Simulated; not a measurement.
Run report: C2H10AlAs, geometry relaxation (part 2 of 2)

The same run, continued: C2H10AlAs; RKS PBE0-D4/def2-TZVP. The geometry is a transition state displaced along its imaginary mode. The reaction was set up to form Al1–As7 and C2–H6 and to break Al1–C2 and H6–As7 (atoms counted from 1 in the order of the input); sticks are drawn by distance alone.

Geometry of the input (Å):
```
Al -1.0481  1.0164  -0.2939
C  0.8018  0.2943  0.6784
C  0.8087  -1.0668  1.3396
H  -0.8028  2.5136  -0.6996
H  -2.1947  0.4055  0.5876
H  0.3803  0.0047  -0.3785
As -0.4394  -0.6494  -2.2702
H  1.7724  0.6026  0.2968
H  0.5835  1.0633  1.4426
H  0.9406  -1.8377  0.5809
H  -0.1369  -1.2678  1.8535
H  1.6143  -1.1710  2.0645
H  -1.9551  -0.5681  -2.1781
H  -0.3247  0.6604  -3.0236
```

Trajectory as extended XYZ, continued
```
14
Properties=species:S:1:pos:R:3:forces:R:3 step=6 energy=-69663.15150
Al   -1.2254    0.9851   -0.6273   -0.0746   0.2034   0.0859
C     1.0752    0.2298    0.8699    0.0224   0.1827   0.0041
C     0.9657   -1.1247    1.5466   -0.0236  -0.1659   0.1081
H    -0.7191    2.4999   -0.6457   -0.0191  -0.1358  -0.0125
H    -2.1026    0.4509    0.5867    0.0335  -0.0111  -0.0143
H     0.7427    0.1572   -0.1865    0.0306  -0.0201   0.1173
As   -0.9493   -0.4763   -2.5577    0.0349  -0.0687  -0.1560
H     2.1123    0.5792    0.7853   -0.1753  -0.0299   0.0321
H     0.5066    1.0117    1.3999    0.1779  -0.2184  -0.1390
H     1.3792   -1.9227    0.9118   -0.0970   0.2118   0.1821
H    -0.0848   -1.3693    1.7599    0.2581   0.0024  -0.0528
H     1.5173   -1.1348    2.5002   -0.1949   0.0213  -0.2673
H    -2.4478   -0.5752   -2.8220    0.0444   0.0463   0.0872
H    -0.7701    0.6893   -3.5211   -0.0173  -0.0180   0.0252
14
Properties=species:S:1:pos:R:3:forces:R:3 step=7 energy=-69663.16505
Al   -1.2236    0.9910   -0.6164    0.0206   0.0153  -0.0619
C     1.0695    0.2222    0.8544    0.0636   0.0061  -0.1533
C     0.9643   -1.1232    1.5479    0.0143  -0.1145   0.0694
H    -0.7095    2.4938   -0.6442   -0.0113  -0.0236   0.0047
H    -2.0875    0.4453    0.5980   -0.0035  -0.0083   0.0042
H     0.7546    0.1306   -0.2073    0.0471  -0.0037   0.1736
As   -0.9441   -0.4736   -2.5639   -0.0172   0.0022  -0.0078
H     2.1011    0.5848    0.7880   -0.1069  -0.0203   0.0113
H     0.4882    0.9973    1.3644    0.0347  -0.0315  -0.0117
H     1.4236   -1.9180    0.9467   -0.0713   0.1424   0.1146
H    -0.0830   -1.3942    1.7236    0.1437   0.0051  -0.0350
H     1.4744   -1.1027    2.5199   -0.1211   0.0088  -0.1659
H    -2.4504   -0.5473   -2.7856    0.0241   0.0159   0.0394
H    -0.7777    0.6940   -3.5256   -0.0168   0.0061   0.0186
14
Properties=species:S:1:pos:R:3:forces:R:3 step=9 energy=-69663.15840 accepted=F
Al   -1.2264    1.0238   -0.6468    0.0312  -0.1964  -0.2045
C     1.1020    0.1929    0.8517    0.2600  -0.0900   0.1059
C     0.9936   -1.1332    1.5872   -0.2807  -0.0069  -0.0518
H    -0.6747    2.5008   -0.7250   -0.0072   0.1033   0.1480
H    -2.0964    0.3979    0.5172   -0.0052   0.1143   0.1409
H     0.8475    0.0789   -0.2148   -0.0061  -0.0745   0.0027
As   -0.9902   -0.4137   -2.6020   -0.0051  -0.0378  -0.0876
H     2.1297    0.5631    0.8548   -0.0228   0.1059  -0.0613
H     0.4862    0.9743    1.3086   -0.0168  -0.0395   0.0510
H     1.5898   -1.9175    1.1124   -0.0116   0.1162  -0.0209
H    -0.0465   -1.4701    1.5991    0.0424  -0.0701   0.0420
H     1.3235   -1.0491    2.6268   -0.0075   0.0778  -0.0889
H    -2.5067   -0.5205   -2.7169    0.0193  -0.0120   0.0322
H    -0.9313    0.7724   -3.5523    0.0102   0.0098  -0.0078
14
Properties=species:S:1:pos:R:3:forces:R:3 step=10 energy=-69663.17761
Al   -1.2292    1.0044   -0.6565    0.0416   0.0119   0.0281
C     1.1184    0.1860    0.8417   -0.0875   0.0280   0.0399
C     0.9768   -1.1273    1.5856    0.0433  -0.0093   0.0194
H    -0.7043    2.5029   -0.6373    0.0032  -0.0191  -0.0229
H    -2.0793    0.4394    0.5606    0.0037  -0.0133  -0.0108
H     0.8704    0.0446   -0.2214   -0.0234   0.0344  -0.0671
As   -0.9834   -0.4233   -2.6265    0.0150   0.0179  -0.0024
H     2.1399    0.5725    0.8447    0.0049  -0.0253   0.0034
H     0.4899    0.9669    1.2842    0.0022  -0.0052  -0.0286
H     1.5799   -1.9069    1.1151   -0.0103  -0.0102   0.0419
H    -0.0618   -1.4677    1.5985    0.0386   0.0210  -0.0066
H     1.3073   -1.0231    2.6220   -0.0179  -0.0269  -0.0254
H    -2.4981   -0.5363   -2.7382   -0.0096  -0.0075   0.0165
H    -0.9266    0.7678   -3.5724   -0.0036   0.0037   0.0147
14
Properties=species:S:1:pos:R:3:forces:R:3 step=12 energy=-69663.18025
Al   -1.1587    0.9767   -0.6351    0.0092   0.0655  -0.0493
C     1.0876    0.1789    0.8176    0.0236  -0.0115   0.0399
C     0.9647   -1.1192    1.5933   -0.0250  -0.0066  -0.0070
H    -0.6406    2.4760   -0.6300   -0.0037   0.0118   0.0249
H    -2.0249    0.3985    0.5638    0.0058  -0.0084  -0.0084
H     0.8600    0.0126   -0.2499    0.0091  -0.0102   0.0062
As   -0.9541   -0.3848   -2.6543   -0.0829   0.0119  -0.0729
H     2.1031    0.5816    0.8253   -0.0164   0.0061  -0.0155
H     0.4438    0.9612    1.2370    0.0231  -0.0251   0.0053
H     1.6009   -1.8985    1.1674   -0.0118   0.0315   0.0043
H    -0.0645   -1.4850    1.5845    0.0154  -0.0030   0.0058
H     1.2587   -0.9804    2.6363   -0.0083   0.0083  -0.0295
H    -2.4723   -0.5402   -2.6690    0.0423  -0.0355  -0.0034
H    -1.0038    0.8225   -3.5869    0.0197  -0.0350   0.0995
14
Properties=species:S:1:pos:R:3:forces:R:3 step=13 energy=-69663.18317
Al   -1.1696    1.0019   -0.6528    0.0310  -0.0358   0.0255
C     1.0962    0.1742    0.8209    0.0052   0.0104  -0.0224
C     0.9575   -1.1219    1.5951    0.0018   0.0067  -0.0036
H    -0.6457    2.4990   -0.6311   -0.0103   0.0071  -0.0015
H    -2.0093    0.4034    0.5557   -0.0159   0.0210  -0.0125
H     0.8650    0.0114   -0.2461   -0.0101   0.0018   0.0150
As   -0.9431   -0.3720   -2.6609   -0.0047   0.0070  -0.0042
H     2.1158    0.5653    0.8247    0.0099  -0.0053   0.0096
H     0.4632    0.9640    1.2404   -0.0009  -0.0123   0.0000
H     1.5920   -1.9034    1.1731    0.0005   0.0003   0.0022
H    -0.0730   -1.4824    1.5809   -0.0028   0.0042  -0.0027
H     1.2460   -0.9834    2.6389    0.0009  -0.0021   0.0023
H    -2.4485   -0.6017   -2.6723   -0.0058  -0.0136   0.0025
H    -1.0466    0.8457   -3.5666    0.0012   0.0106  -0.0103
14
Properties=species:S:1:pos:R:3:forces:R:3 step=15 energy=-69663.18392
Al   -1.1578    1.0015   -0.6538   -0.0086  -0.0101   0.0049
C     1.0953    0.1766    0.8263    0.0124  -0.0055  -0.0075
C     0.9568   -1.1234    1.5934   -0.0010  -0.0012  -0.0022
H    -0.6302    2.4975   -0.6325    0.0020   0.0031  -0.0041
H    -2.0212    0.4195    0.5451    0.0001   0.0049   0.0030
H     0.8570    0.0202   -0.2402   -0.0060  -0.0018   0.0003
As   -0.9381   -0.3663   -2.6679    0.0088   0.0021  -0.0052
H     2.1164    0.5635    0.8249    0.0101  -0.0017   0.0063
H     0.4682    0.9647    1.2555   -0.0166   0.0084  -0.0023
H     1.5911   -1.9032    1.1681    0.0009  -0.0014  -0.0027
H    -0.0739   -1.4831    1.5774   -0.0032   0.0011   0.0006
H     1.2453   -0.9901    2.6378    0.0019  -0.0009   0.0050
H    -2.4381   -0.6314   -2.6664    0.0073   0.0053   0.0045
H    -1.0710    0.8539   -3.5678   -0.0082  -0.0022  -0.0007
14
Properties=species:S:1:pos:R:3:forces:R:3 step=16 energy=-69663.18415
Al   -1.1534    1.0030   -0.6553   -0.0091  -0.0049   0.0014
C     1.0960    0.1751    0.8260    0.0129  -0.0044  -0.0188
C     0.9549   -1.1241    1.5938   -0.0005  -0.0012   0.0035
H    -0.6269    2.4997   -0.6350    0.0031  -0.0005  -0.0028
H    -2.0193    0.4235    0.5430    0.0020   0.0022   0.0021
H     0.8615    0.0174   -0.2413   -0.0042   0.0003   0.0053
As   -0.9322   -0.3600   -2.6730   -0.0034   0.0078  -0.0028
H     2.1173    0.5620    0.8279    0.0027  -0.0007   0.0076
H     0.4668    0.9635    1.2519   -0.0108   0.0075  -0.0003
H     1.5920   -1.9038    1.1724   -0.0002  -0.0015  -0.0029
H    -0.0755   -1.4846    1.5732   -0.0026   0.0003   0.0008
H     1.2382   -0.9894    2.6394    0.0012  -0.0020   0.0033
H    -2.4290   -0.6447   -2.6566    0.0168   0.0067   0.0004
H    -1.0904    0.8623   -3.5667   -0.0079  -0.0096   0.0034
14
Properties=species:S:1:pos:R:3:forces:R:3 step=18 energy=-69663.18457
Al   -1.1468    1.0125   -0.6597    0.0001  -0.0018   0.0012
C     1.0995    0.1730    0.8272    0.0020  -0.0003  -0.0212
C     0.9474   -1.1264    1.5926    0.0035  -0.0002   0.0075
H    -0.6165    2.5080   -0.6392    0.0004  -0.0011  -0.0019
H    -2.0125    0.4349    0.5396    0.0006   0.0001  -0.0008
H     0.8711    0.0175   -0.2416   -0.0006   0.0032   0.0057
As   -0.9138   -0.3402   -2.6829   -0.0367   0.0184  -0.0113
H     2.1223    0.5558    0.8373   -0.0013  -0.0004   0.0074
H     0.4695    0.9631    1.2494   -0.0032   0.0056  -0.0003
H     1.5862   -1.9071    1.1758   -0.0009  -0.0054  -0.0019
H    -0.0837   -1.4839    1.5627   -0.0018   0.0008   0.0001
H     1.2220   -0.9937    2.6408    0.0011  -0.0031   0.0017
H    -2.3968   -0.6918   -2.6346    0.0374   0.0099  -0.0034
H    -1.1481    0.8783   -3.5674   -0.0006  -0.0258   0.0172
14
Properties=species:S:1:pos:R:3:forces:R:3 step=19 energy=-69663.18475
Al   -1.1465    1.0184   -0.6600   -0.0019  -0.0088   0.0056
C     1.1030    0.1747    0.8289   -0.0046  -0.0011   0.0030
C     0.9425   -1.1271    1.5891    0.0014   0.0002  -0.0029
H    -0.6150    2.5131   -0.6399   -0.0001   0.0022  -0.0024
H    -2.0094    0.4385    0.5401   -0.0009   0.0031   0.0019
H     0.8767    0.0255   -0.2408    0.0017   0.0000  -0.0035
As   -0.9065   -0.3338   -2.6818   -0.0018  -0.0017  -0.0075
H     2.1275    0.5525    0.8449    0.0045  -0.0005   0.0001
H     0.4758    0.9665    1.2522   -0.0045   0.0025  -0.0003
H     1.5748   -1.9109    1.1680    0.0000  -0.0023  -0.0006
H    -0.0913   -1.4771    1.5587   -0.0023   0.0014   0.0001
H     1.2191   -1.0015    2.6377    0.0015   0.0003   0.0020
H    -2.3796   -0.7151   -2.6318    0.0015  -0.0044   0.0111
H    -1.1713    0.8762   -3.5655    0.0055   0.0091  -0.0068
14
Properties=species:S:1:pos:R:3:forces:R:3 step=21 energy=-69663.18491
Al   -1.1401    1.0230   -0.6611    0.0040  -0.0027   0.0024
C     1.1063    0.1759    0.8295   -0.0041  -0.0027   0.0131
C     0.9337   -1.1281    1.5839   -0.0017   0.0007  -0.0050
H    -0.6104    2.5186   -0.6431   -0.0012   0.0016  -0.0007
H    -2.0030    0.4447    0.5396   -0.0005   0.0006   0.0007
H     0.8880    0.0325   -0.2425    0.0038  -0.0010  -0.0046
As   -0.8925   -0.3217   -2.6869   -0.0029   0.0006  -0.0011
H     2.1326    0.5488    0.8562   -0.0010   0.0002  -0.0043
H     0.4792    0.9694    1.2505    0.0017  -0.0021   0.0011
H     1.5616   -1.9150    1.1615   -0.0012   0.0027   0.0006
H    -0.1026   -1.4702    1.5484    0.0015   0.0013   0.0006
H     1.2077   -1.0092    2.6340   -0.0004   0.0014  -0.0020
H    -2.3509   -0.7520   -2.6080    0.0045   0.0037  -0.0023
H    -1.2096    0.8831   -3.5619   -0.0024  -0.0044   0.0015
14
Properties=species:S:1:pos:R:3:forces:R:3 step=22 energy=-69663.18493
Al   -1.1360    1.0233   -0.6602   -0.0004   0.0033  -0.0006
C     1.1071    0.1769    0.8300   -0.0025  -0.0022   0.0089
C     0.9304   -1.1281    1.5816   -0.0009   0.0009  -0.0026
H    -0.6089    2.5200   -0.6436    0.0000  -0.0004  -0.0002
H    -1.9992    0.4461    0.5408    0.0007  -0.0014  -0.0003
H     0.8923    0.0357   -0.2431    0.0019  -0.0001  -0.0032
As   -0.8879   -0.3189   -2.6879   -0.0108   0.0052  -0.0077
H     2.1338    0.5482    0.8601   -0.0026   0.0001  -0.0031
H     0.4799    0.9705    1.2506    0.0032  -0.0019   0.0007
H     1.5568   -1.9157    1.1585   -0.0010   0.0022   0.0006
H    -0.1068   -1.4676    1.5445    0.0021   0.0010   0.0002
H     1.2036   -1.0117    2.6322   -0.0010   0.0004  -0.0018
H    -2.3424   -0.7615   -2.6026    0.0060  -0.0008   0.0015
H    -1.2228    0.8829   -3.5610    0.0052  -0.0063   0.0073
14
Properties=species:S:1:pos:R:3:forces:R:3 step=24 energy=-69663.18494
Al   -1.1357    1.0233   -0.6601    0.0001  -0.0007   0.0007
C     1.1071    0.1777    0.8305   -0.0022  -0.0006   0.0049
C     0.9295   -1.1280    1.5804    0.0007   0.0009  -0.0016
H    -0.6091    2.5201   -0.6440   -0.0002  -0.0001  -0.0005
H    -1.9982    0.4454    0.5411    0.0002   0.0001   0.0001
H     0.8918    0.0381   -0.2428    0.0002   0.0005  -0.0019
As   -0.8878   -0.3201   -2.6872    0.0011   0.0005   0.0004
H     2.1341    0.5480    0.8600    0.0005  -0.0004  -0.0012
H     0.4812    0.9715    1.2526    0.0006  -0.0004  -0.0007
H     1.5550   -1.9155    1.1560    0.0000   0.0001   0.0002
H    -0.1080   -1.4664    1.5434    0.0002   0.0004  -0.0002
H     1.2033   -1.0130    2.6310   -0.0004  -0.0002   0.0002
H    -2.3418   -0.7631   -2.6015   -0.0006   0.0002   0.0002
H    -1.2214    0.8820   -3.5595   -0.0001  -0.0002  -0.0006
```

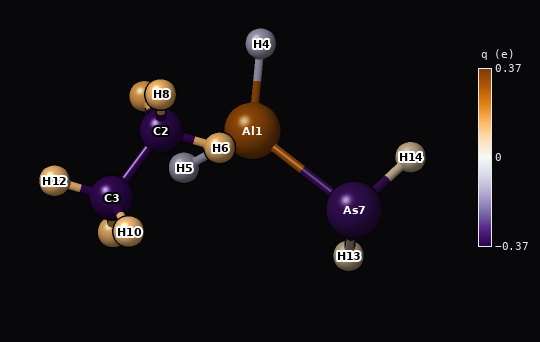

**Figure 1.** Mulliken charges, as the colour of each atom (ball-and-stick view, seen at a tilt; atoms are numbered from 1 in the order of the input). By element: Al +0.29, C −0.36, H −0.11 to +0.16 and As −0.34 e.

The PBE0-D4/def2-TZVP run behind this (14 atoms in its input) took 53 s (wall time) on 8 threads of Arm Neoverse V1. Launch command: `dft run in.yaml --threads 8 --pin off --events-out ev --progress --plain --max-ram 19148MiB`. The host was shared with other jobs. The program was a development build.
